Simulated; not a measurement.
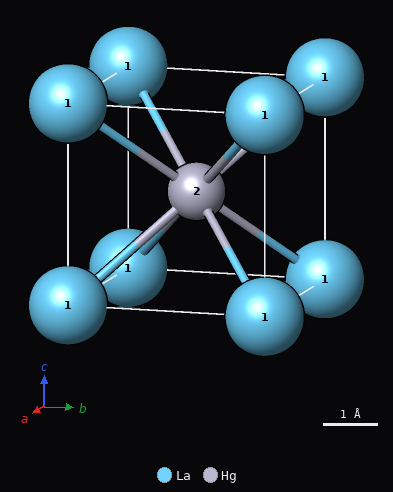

*The structure (ball-and-stick view of the cell of the calculation, seen slightly off an axis; atoms are numbered from 1 in the order of the input). An atom can appear more than once, as a periodic image.*

# Run report: LaHg, single-point calculation

LaHg (2 atoms in the cell), computed with DFT r2SCAN, scalar-relativistic, plane waves, PAW, no spin polarisation.

The structure was built on a prototype by a generator; it need not be a known phase. Figures and captions count atoms from 1; the log counts them from 0 in places.

**What the program printed**
```
Engine: dft, aarch64-unknown-linux-gnu
Pseudopotentials: kind: paw
Pseudopotential: La, paw, valence charge 11, recommended cutoff 500 eV (meta_gga), La.paw
Pseudopotential: Hg, paw, valence charge 20, recommended cutoff 500 eV (meta_gga), Hg.paw
Functional definition: r2SCAN
  parameter k0 = 0.174
  parameter k1 = 0.065
  parameter a1 = 4.9479
  exchange = r2scan_x(k0 = k0, k1 = k1, a1 = a1)
  correlation = r2scan_c
Crystal: 2 atoms, lattice volume = 57.055 Å³
Basis set: ecut = 500 eV, 1419 PW (Γ), exchange–correlation on 120×120×120 points (64 copies of the dense FFT grid, shifted against one another)
Bands: 20, of which v1, the nominal top of the filled ones, is band 16 counted from 1 (15 counted from 0)
Symmetry: 48 space group operations
Space group: Pm-3m (ITA 221), of the structure as read, at distance tolerance 3.8e-5 Å
k-points: 20 of 216
Non-local potential: La, projectors of the file, l = 0: 3, l = 1: 2, l = 2: 2, l = 3: 3
Non-local potential: Hg, projectors of the file, l = 0: 3, l = 1: 2, l = 2: 2, l = 3: 1
PAW form: soft (Blöchl's): semilocal exchange-correlation on the pseudo side does not see the compensation charge
PAW frozen core: La, regenerated for the run's functional (the file was generated under x = pbe(κ = 0.804, μ = 0.2195149727645171), c = pbe(β = 0.06672455060314922))
PAW frozen core: Hg, regenerated for the run's functional (the file was generated under x = pbe(κ = 0.804, μ = 0.2195149727645171), c = pbe(β = 0.06672455060314922))
PAW one-centre angular grid: La, 974 points (default); XC on 160 Gauss nodes
PAW one-centre angular grid: Hg, 590 points (default); XC on 160 Gauss nodes
Initial density: superposition of atomic densities (neutral atoms: chi_scale 0, normalization atom), corrected by the library's trained network
Initial wavefunctions: pseudopotential atomic-orbital guess
Functional: x = r2scan, c = r2scan; τ floored in thin density (d = 2e-4 eV/Å³)
SCF iter   1: F=—  HF=-20093.609690 eV  |F-HF|=—  |Δ(HF+E_count)|=         —  Δρ=9.29e-3  dr2=1.01e-1  dr2_τ=6.14e-3  ethr=1.77e-3  ⟨swp⟩=4.7  Hψ=1548  notcnv=0
preconditioner: auto → Kerker (q_TF=auto, 2.465 Å⁻¹)  [metal: Δε(μ)=0.075 eV  Ē_g=11.057 eV  σ=0.100 eV  W_gap=0.40  n_scr=18 (ndim 8)  ℏωp=22.5 eV  f_vac=0.000  D(μ)=2.04/eV (n_scr^D=18)]
SCF iter   2: F=—  HF=-20093.661151 eV  |F-HF|=—  |Δ(HF+E_count)|=   5.15e-2  Δρ=5.21e-3  dr2=3.89e-2  dr2_τ=7.44e-4  ethr=3.24e-4  ⟨swp⟩=3.1  Hψ=869  notcnv=0
SCF iter   3: F=—  HF=-20093.653370 eV  |F-HF|=—  |Δ(HF+E_count)|=   7.78e-3  Δρ=1.39e-3  dr2=2.06e-3  dr2_τ=1.28e-4  ethr=1.25e-4  ⟨swp⟩=3.0  Hψ=685  notcnv=0
SCF iter   4: F=—  HF=-20093.653544 eV  |F-HF|=—  |Δ(HF+E_count)|=   1.74e-4  Δρ=4.85e-4  dr2=2.39e-4  dr2_τ=2.58e-6  ethr=6.65e-6  ⟨swp⟩=2.8  Hψ=715  notcnv=0
SCF iter   5: F=—  HF=-20093.653589 eV  |F-HF|=—  |Δ(HF+E_count)|=   4.47e-5  Δρ=1.49e-4  dr2=1.57e-5  dr2_τ=9.11e-7  ethr=7.70e-7  ⟨swp⟩=2.5  Hψ=655  notcnv=0
SCF iter   6: F=—  HF=-20093.653585 eV  |F-HF|=—  |Δ(HF+E_count)|=   3.55e-6  Δρ=3.37e-5  dr2=1.34e-6  dr2_τ=2.26e-7  ethr=5.06e-8  ⟨swp⟩=2.0  Hψ=628  notcnv=0
SCF iter   7: F=-20093.653585 eV  HF=-20093.653585 eV  |F-HF|=4.09e-8  |Δ(HF+E_count)|=   1.09e-7  Δρ=1.16e-5  dr2=8.05e-8  dr2_τ=2.51e-9  ethr=3.23e-10  ⟨swp⟩=4.6  Hψ=2052  notcnv=0
SCF 1 converged in 7 iterations: F = -20093.653585 eV  dr2 = 8.05e-8
  greatest PAW one-centre occupation: 1.001 electrons in one spin orbital (limit 2), on the Hg atom at site 1 (counted from 0), in its partial waves of l = 0
```

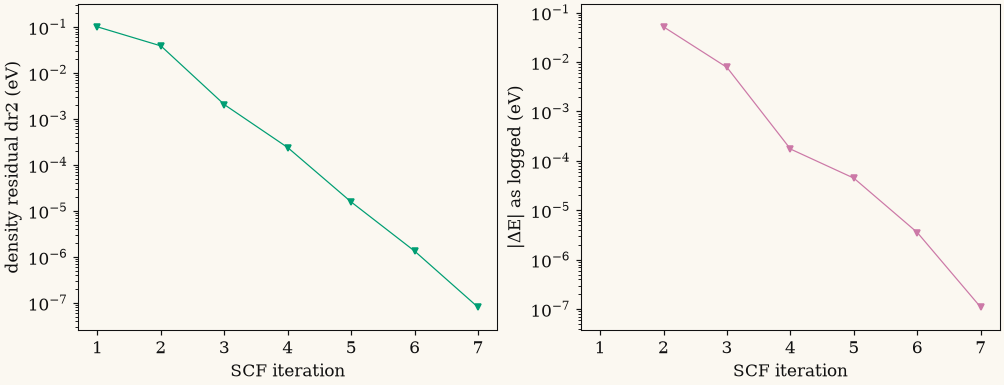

*Convergence of the self-consistent field: density residual dr2 and size of the energy change against the SCF iteration.*

The residual falls at every step.

```
SCF converged after 7 iterations
Free energy (F): -20093.653585 eV
Harris-Foulkes:  -20093.653585 eV  (|F-HF|=4.09e-8)
Internal energy: -20093.642720 eV  (E = F + TS)
E sigma→0 (E₀):  -20093.648152 eV
Entropy (-TS):   -0.010865 eV (-5.432 meV/atom)
Fermi energy:    13.932088 eV
--- Per-component energies (eV) ---
  E_band       = -464.667471
  E_kinetic    = 797.037886
  E_local      = -3282.136282  (includes V_loc(G=0)·N_el)
  E_nonlocal   = 164.736086
  E_hartree    = 1400.539330
  E_xc         = -341.801957
  E_vxc        = -452.792424  (∫ρ·V_xc dr)
  E_paw        = -15407.431073  (= ΣΔE_a)
  E_vpaw       = -521.336657  (= ΣTr[D̂ρ^β])
  E_aug_tail   = 0.000404  (compensation charges beyond the density's cutoff)
  E_vtau       = 28.731950  (kinetic-family band-sum trace: ∫τ·v_τ [+ j·A + Jᵃ·Aᵃ] dr)
  E_ewald      = -3424.506699
  E_core_change = -0.080415  (= ΣΔE_core)
  E_smearing   = -0.010865  (= −TS)
  E_closure    = -0.000000  (closes the sum)
  Σ components = -20093.653585   (vs F -20093.653585, Δ=0.00e0)
--- Forces (eV/Å), atoms counted from 1 ---
  atom   1  La    -0.00000000     0.00000000     0.00000000
  atom   2  Hg     0.00000000    -0.00000000    -0.00000000
  max |Σ_I F_I| component: 7.88e-29 eV/Å
--- Stress (GPa, compression-positive) ---
        1.914237      -0.000000       0.000000
        0.000000       1.914237      -0.000000
        0.000000      -0.000000       1.914237
  P = ⅓ Tr σ = 1.9142 GPa (19.142 kbar)
--- Band table (eV; the first three rows and the last of 20) ---
  k-point 0: bands = ["-104.0120", "-51.7996", "-51.7996", "-51.7996", "-20.4804", "-3.4984", "-3.4984", "-3.4984", "5.7924", "5.7924", "6.2589", "6.2589", "6.2589", "6.4512", "13.9127", "13.9127", "15.5449", "15.5449", "15.5449", "15.6866"]
  k-point 1: bands = ["-104.0120", "-51.8000", "-51.7996", "-51.7996", "-20.4670", "-3.6867", "-3.4876", "-3.4876", "5.8214", "5.9236", "6.2545", "6.2545", "6.2683", "6.8862", "13.8794", "13.8855", "15.3346", "15.4696", "15.4696", "15.6649"]
  k-point 2: bands = ["-104.0120", "-51.8008", "-51.7995", "-51.7995", "-20.4398", "-4.0370", "-3.4659", "-3.4659", "5.8805", "6.1761", "6.2485", "6.2485", "6.2872", "8.0280", "12.4625", "13.8273", "15.0936", "15.0936", "15.5024", "15.6206"]
  k-point 19: bands = ["-104.0120", "-51.8010", "-51.8010", "-51.8010", "-20.3282", "-3.9823", "-3.9823", "-3.9823", "6.2078", "6.2078", "6.2078", "6.6223", "6.6223", "10.9116", "11.5350", "11.5350", "11.5350", "15.7317", "15.7317", "15.7317"]
```

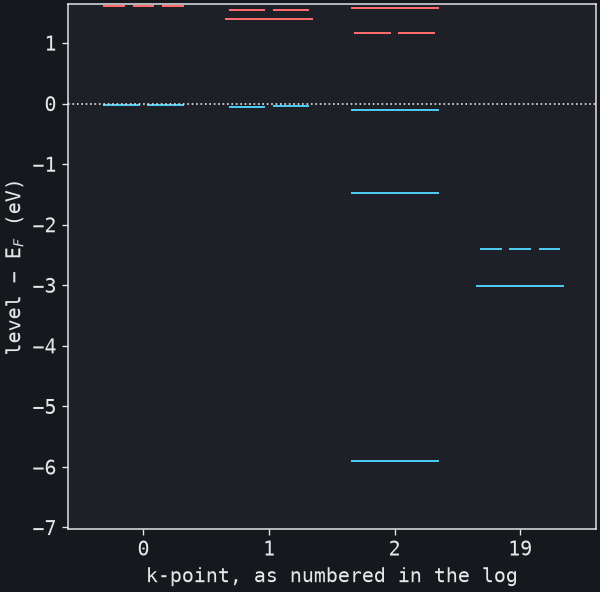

*Kohn–Sham levels near the Fermi level (dotted) at the few k-points that the log prints; levels within 0.02 eV of each other stand side by side.*

The system is metallic on the full mesh.

The run was set up as follows.

**The input**
```yaml
crystal:
  lattice:
    - [3.84974539, 0.0, 0.0]
    - [0.0, 3.84974539, 0.0]
    - [0.0, 0.0, 3.84974539]
  atoms:
    - { symbol: La, position: [0.0, 0.0, 0.0] }
    - { symbol: Hg, position: [0.5, 0.5, 0.5] }
basis:
  ecutwfc: 500
kpoints:
  mp_grid: { grid: [6, 6, 6] }
hamiltonian:
  xc: r2scan
scf:
  occupations: { method: gaussian, width: 0.1 }
output:
  forces: true
  stress: true
  eigenvalues: true
```

Launch command:
```bash
dft run input.yaml --threads 8 --pin off --max-ram 14336MiB --backend cpu --events-out ev --progress --plain --runs-dir out
```

**Key numbers**

```tsv
quantity	value
outcome	converged
space group (tolerance 0.01 Å)	Pm-3m (221)
electrons treated	31
free energy	−20093.6536 eV
Fermi energy	13.932 eV
gap on the k-point mesh	none (metallic)
pressure	1.91 GPa
largest force (length of the vector)	under 0.001 eV/Å
hardware	8 threads of Arm Neoverse V2, 24 GiB of memory available, shared host
wall time	0.75 s (CPU time 3.9 s)
peak memory	0.49 GiB
```

Spin–orbit coupling is left out, which matters for Hg.
